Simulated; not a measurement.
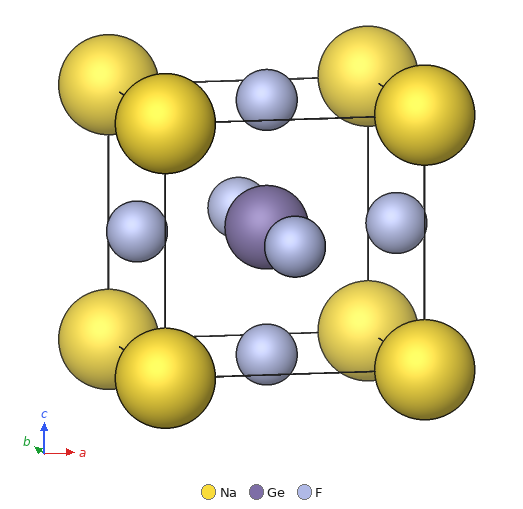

Crystal structure, spheres-only style, seen slightly off an axis. The parallelepiped is the conventional unit cell.

NaGeF3, space group P4/mmm (No. 123), a = 4.435 Å, b = 4.435 Å, c = 4.302 Å, α = 90.00°, β = 90.00°, γ = 90.00°. Its origin is a structure type filled with these elements by a generator (whether the compound takes this form wasn't checked). The cell was then strained or its atoms displaced on purpose. An electronic-structure calculation with the program was run on it.

This one geometry was computed with an electronic-structure code (DFT, plane waves, PAW) at three levels of theory: r2SCAN, HSE06 and PBE. It was relaxed with r2SCAN and then strained.

Question: Which level gives the highest pressure at this volume, and what does that say about its equilibrium volume?

Answer: Highest: PBE (0.5 GPa), which points to the largest equilibrium volume. Lowest, with the smallest volume: r2SCAN (-1.4 GPa). Levels within 0.5 GPa of each other can't be told apart.

Question: How does the band gap change with the level of theory?

Answer: PBE: a gap of 1.51 eV, indirect; r2SCAN: a gap of 1.90 eV, indirect; HSE06: a gap of 2.40 eV, indirect.

Question: Collect the results in a table.

Answer:
| level | cutoff (eV) | k-mesh of the run's cell | gap (eV) | pressure (GPa) |
| --- | --- | --- | --- | --- |
| r2SCAN | 500 | 6×6×6 | 1.90 | -1.4 |
| HSE06 | 420 | 4×4×4 | 2.40 | -0.5 |
| PBE | 420 | 6×6×6 | 1.51 | 0.5 |

Gaps are taken on the k-mesh, the band path or extra points of each run.

Wall time of the runs with 5 atoms in the input: PBE single point, 5.5 s; r2SCAN single point, 15 s; HSE06 single point, 98 s. They ran on 2 threads (processor not recorded). The times give a sense of scale, and aren't a controlled comparison. The program was a development build.
